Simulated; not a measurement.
## Atomic calculation, with input and output: Lv

- system: atomic livermorium (Lv) in the configuration [Rn] 5f14 6d10 7s2 7p3 7d1 (7p1/2: 2, 7p3/2: 1, 7d3/2: 1).
- method: Dirac Kohn-Sham, revPBE, spin-unpolarised, spherical densities, point nucleus (the in-house radial solver)

## Key numbers

- outcome: converged
- total energy: −52516.7941 hartree
- kinetic energy: 81612.0553 hartree
- electron–nucleus energy: −151720.7674 hartree
- Hartree energy: 18355.9584 hartree
- exchange–correlation energy: −764.040424 hartree
- radius at density 0.001 e/bohr³: 4.55 bohr
- SCF iterations: 17
- hardware: 1 CPU thread, shared host

## The input
```
Z 116
configuration [Rn] 5f14 6d10 7s2 7p3 7d1 6f0
relativity Dirac
functional pbe_r,pbe
spin unpolarised
j_filling energy
nucleus point
c 137.035999084
```

Energies in input and log are in hartree, lengths in bohr.

## Output
```
1s1/2   1   2.0000       -7849.38959521
2s1/2   1   2.0000       -1626.03444398
2p1/2   1   2.0000       -1574.32304041
2p3/2   1   4.0000       -1080.04195695
3s1/2   1   2.0000        -439.14444658
3p1/2   1   2.0000        -416.82169747
3p3/2   1   4.0000        -296.35599990
3d3/2   1   4.0000        -266.62388440
3d5/2   1   6.0000        -247.29834785
4s1/2   1   2.0000        -128.01146792
4p1/2   1   2.0000        -117.56623433
4p3/2   1   4.0000         -82.82129044
4d3/2   1   4.0000         -68.23568345
4d5/2   1   6.0000         -62.93219279
4f5/2   1   6.0000         -43.84764419
4f7/2   1   8.0000         -42.26911736
5s1/2   1   2.0000         -34.72226030
5p1/2   1   2.0000         -30.09462880
5p3/2   1   4.0000         -19.89172606
5d3/2   1   4.0000         -13.64119943
5d5/2   1   6.0000         -12.25514522
5f5/2   1   6.0000          -4.79374363
5f7/2   1   8.0000          -4.48105441
6s1/2   1   2.0000          -7.13635106
6p1/2   1   2.0000          -5.41182342
6p3/2   1   4.0000          -3.08235571
6d3/2   1   4.0000          -1.16231804
6d5/2   1   6.0000          -0.95915811
7s1/2   1   2.0000          -0.89158362
7p1/2   1   2.0000          -0.48438606
7p3/2   1   1.0000          -0.22910187
7d3/2   1   1.0000          -0.02548649
7d5/2   1   0.0000          -0.02385298
6f5/2   1   0.0000           0.00024373
6f7/2   1   0.0000           0.00024373
Etot -52516.794109376446
Ekin 81612.05530503306
Encl -151720.7673547164
Eh 18355.95836417959
Exc -764.0404238727015
err 1.856175319286772e-08
it 17
```

## Orbitals

| orbital | occupation | energy (eV) | ⟨r⟩ (bohr) | outer maximum (bohr) |
| --- | --- | --- | --- | --- |
| 1s | 2 | −213592.8 | 0.009004 | 0.00463 |
| 2s | 2 | −44246.7 | 0.03702 | 0.0318 |
| 2p1/2 | 2 | −42839.5 | 0.02852 | 0.0202 |
| 2p3/2 | 4 | −29389.4 | 0.04282 | 0.0332 |
| 3s | 2 | −11949.7 | 0.09916 | 0.0927 |
| 3p1/2 | 2 | −11342.3 | 0.09170 | 0.0842 |
| 3p3/2 | 4 | −8064.3 | 0.1172 | 0.109 |
| 3d3/2 | 4 | −7255.2 | 0.09967 | 0.0822 |
| 3d5/2 | 6 | −6729.3 | 0.1064 | 0.0881 |
| 4s | 2 | −3483.4 | 0.2132 | 0.206 |
| 4p1/2 | 2 | −3199.1 | 0.2092 | 0.201 |
| 4p3/2 | 4 | −2253.7 | 0.2553 | 0.246 |
| 4d3/2 | 4 | −1856.8 | 0.2463 | 0.232 |
| 4d5/2 | 6 | −1712.5 | 0.2580 | 0.243 |
| 4f5/2 | 6 | −1193.2 | 0.2369 | 0.198 |
| 4f7/2 | 8 | −1150.2 | 0.2424 | 0.202 |
| 5s | 2 | −944.841 | 0.4197 | 0.409 |
| 5p1/2 | 2 | −818.917 | 0.4265 | 0.413 |
| 5p3/2 | 4 | −541.281 | 0.5148 | 0.496 |
| 5d3/2 | 4 | −371.196 | 0.5399 | 0.510 |
| 5d5/2 | 6 | −333.479 | 0.5649 | 0.532 |
| 6s | 2 | −194.190 | 0.8386 | 0.798 |
| 6p1/2 | 2 | −147.263 | 0.8891 | 0.834 |
| 5f5/2 | 6 | −130.444 | 0.6350 | 0.562 |
| 5f7/2 | 8 | −121.936 | 0.6498 | 0.574 |
| 6p3/2 | 4 | −83.875 | 1.110 | 1.02 |
| 6d3/2 | 4 | −31.628 | 1.363 | 1.18 |
| 6d5/2 | 6 | −26.100 | 1.456 | 1.25 |
| 7s | 2 | −24.261 | 1.944 | 1.73 |
| 7p1/2 | 2 | −13.181 | 2.300 | 1.97 |
| 7p3/2 | 1 | −6.234 | 3.188 | 2.65 |
| 7d3/2 | 1 | −0.694 | 8.953 | 8.03 |
| 7d5/2 | 0 | −0.649 | 9.419 | 8.43 |

## Slater integrals of the outer shells (hartree)

| integral | value |
| --- | --- |
| F0(7d3/2,7d3/2) | 0.1010 |
| F2(7d3/2,7d3/2) | 0.0502 |
| F4(7d3/2,7d3/2) | 0.0321 |
| F0(7d3/2,7p3/2) | 0.1324 |
| F2(7d3/2,7p3/2) | 0.0368 |
| G1(7d3/2,7p3/2) | 0.0287 |
| G3(7d3/2,7p3/2) | 0.0172 |
| F0(7d3/2,7p1/2) | 0.1348 |

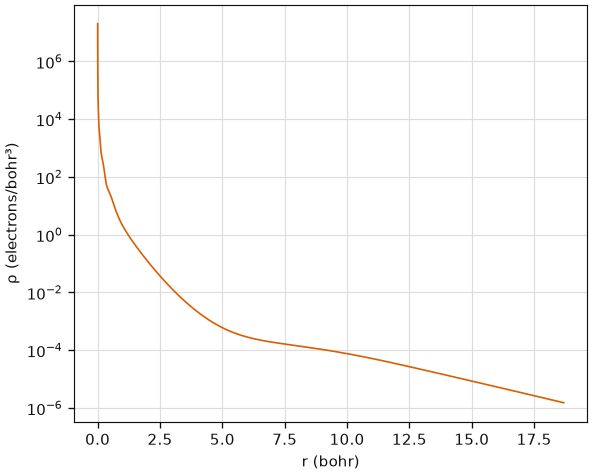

*The electron density ρ(r) on a logarithmic scale.*

The density falls from 2.0×10⁷ electrons/bohr³ at the inner end (r = 0.00043 bohr) to 0.001 at r = 4.55 bohr, a common measure of the size of an atom or ion. The highest occupied orbital, 7d3/2 (⟨r⟩ = 8.95 bohr, −0.694 eV), is also the most diffuse and sets the fall-off far out: over the last part drawn ln ρ falls by 0.47 per bohr, against 2√(−2ε) = 0.45 for the pure exponential. The steps in the slope mark the shells; the radial density has its minima at 0.013, 0.051, 0.15 and 0.39 bohr.

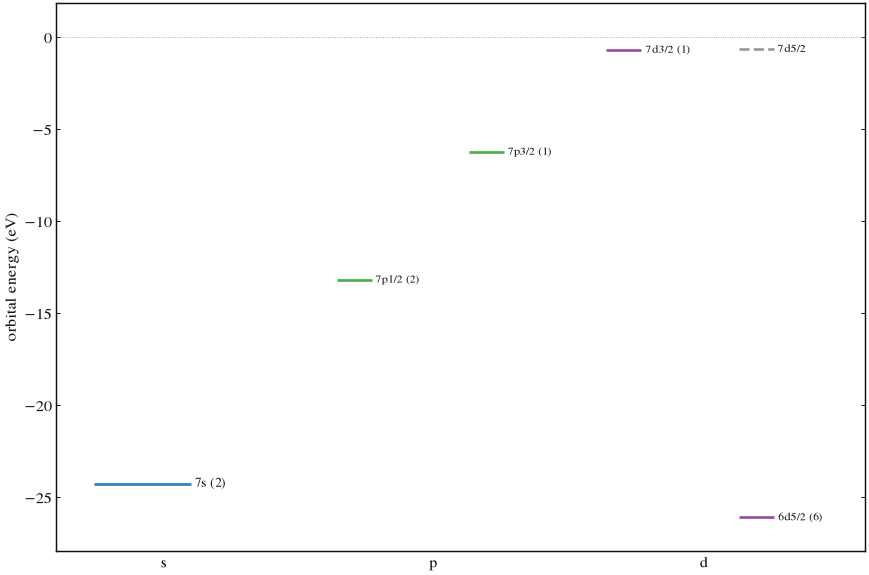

*The outer levels are drawn by angular momentum (occupations in brackets, the lower j at the left of each column, empty levels dashed).*

The highest occupied level is 7d3/2 at −0.694 eV. The highest 4 occupied levels, from the top down, are 7d3/2 (−0.694 eV), 7p3/2 (−6.23 eV), 7p1/2 (−13.2 eV), 7s (−24.3 eV). The lowest empty level drawn is 7d5/2 at −0.649 eV. Spin-orbit splittings: 7d 0.0444 eV, 7p 6.95 eV.

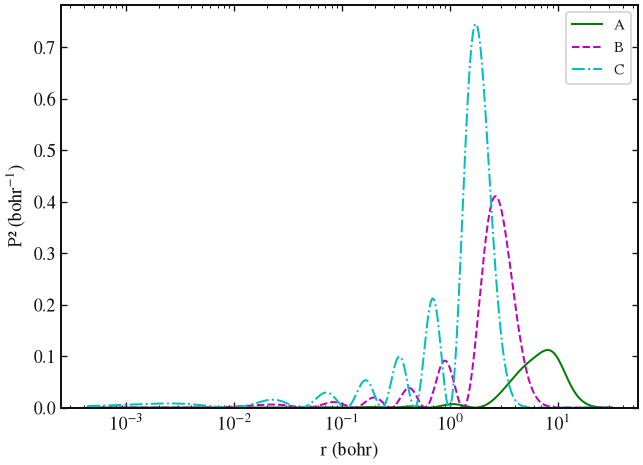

*The radial probability densities P² (large components) of 7d3/2, 7p3/2 and 7s.*

A is 7d3/2; B is 7p3/2; C is 7s. 7s: outer maximum at 1.73 bohr, ⟨r⟩ = 1.94 bohr, 6 nodes, eigenvalue −24.3 eV; 7p3/2: outer maximum at 2.65 bohr, ⟨r⟩ = 3.19 bohr, 5 nodes, eigenvalue −6.23 eV; 7d3/2: outer maximum at 8.03 bohr, ⟨r⟩ = 8.95 bohr, 4 nodes, eigenvalue −0.694 eV.

Cost: the run behind this took 0.32 s on one thread (processor not recorded).
